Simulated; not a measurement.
# Distances in 65P₂O₅–35BaO (mol %) glass

A 65P₂O₅–35BaO (mol %) glass at 3.01 g/cm³. 89 atoms were held at 4000 K as a melt, then quenched to 300 K at 10 K/ps, with the pair potential of Pedone and co-workers (2006). After that the atoms were relaxed with PBE in the fixed cell. g(r) compares the number of pairs at each distance with that of a uniform spread of atoms, here smoothed by 0.07 Å. Other pairs aren't drawn.

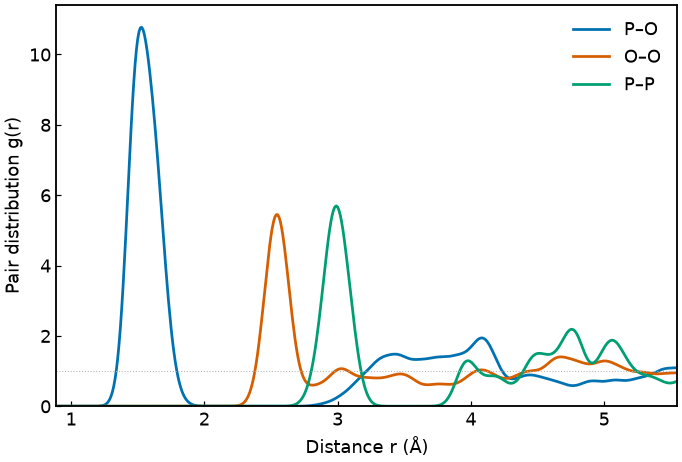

The P–O bonds average 1.57 Å, with a spread of 0.08 Å, and no P–O pair lies between 1.79 and 2.90 Å, so neighbours can be counted without a choice of cutoff: every P atom has four. The first O–O peak is at 2.54 Å, 1.62 times the bond length; in a regular tetrahedron the edge is 1.63 times the distance from the centre to a corner. Beyond 5.6 Å, half the width of the box, the cell's own copies would show.

Unless a measurement is named, the values are calculated.

Run time: 7.9 min on 4 threads of Arm Neoverse V1, shared host (relaxation of atoms, PBE, Ba6P22O61, 89 atoms, k-mesh 1×1×1, cutoff 420 eV).
